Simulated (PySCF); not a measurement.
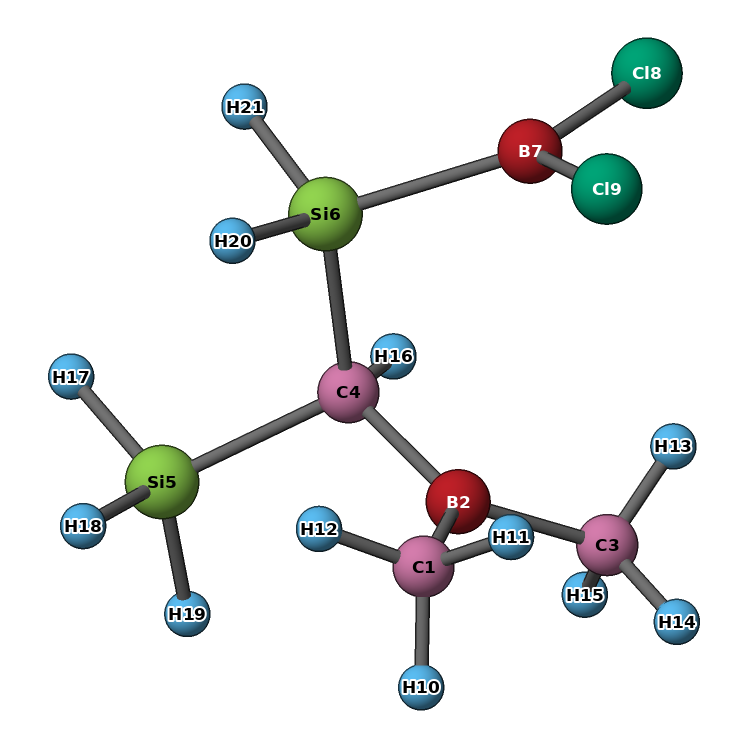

The questions are on Mulliken charges. Computed geometry: GFN2-xTB optimisation. No frequency run is at hand to confirm it as a minimum. Method: PBE0/pcSseg-1, gas phase (PySCF 2.14.0).

### Which atom carries the highest charge (most positive or least negative)?

Si6 (0.54 e).

### And the lowest?

C4 (−0.99 e).

List the Mulliken charges.

| atom | value (e) |
| --- | --- |
| C1 | −0.48 |
| B2 | 0.42 |
| C3 | −0.49 |
| C4 | −0.99 |
| Si5 | 0.50 |
| Si6 | 0.54 |
| B7 | 0.08 |
| Cl8 | −0.15 |
| Cl9 | −0.14 |
| H10 | 0.14 |
| H11 | 0.14 |
| H12 | 0.13 |
| H13 | 0.13 |
| H14 | 0.12 |
| H15 | 0.13 |
| H16 | 0.18 |
| H17 | −0.07 |
| H18 | −0.06 |
| H19 | −0.07 |
| H20 | −0.03 |
| H21 | −0.04 |

Mulliken values depend strongly on the basis set and can even reverse the polarity of a bond. The geometry is semi-empirical. Around B, Si such bond lengths and angles can be off by a tenth of an ångström or more and by several degrees, and values that hang on the shape move with them.

The PBE0/pcSseg-1 NMR shielding run behind this (21 atoms in its input) took 1.9 min on one thread of Arm Neoverse N1, with a peak memory of 1.1 GiB. The host was shared with other jobs, which can slow a run.
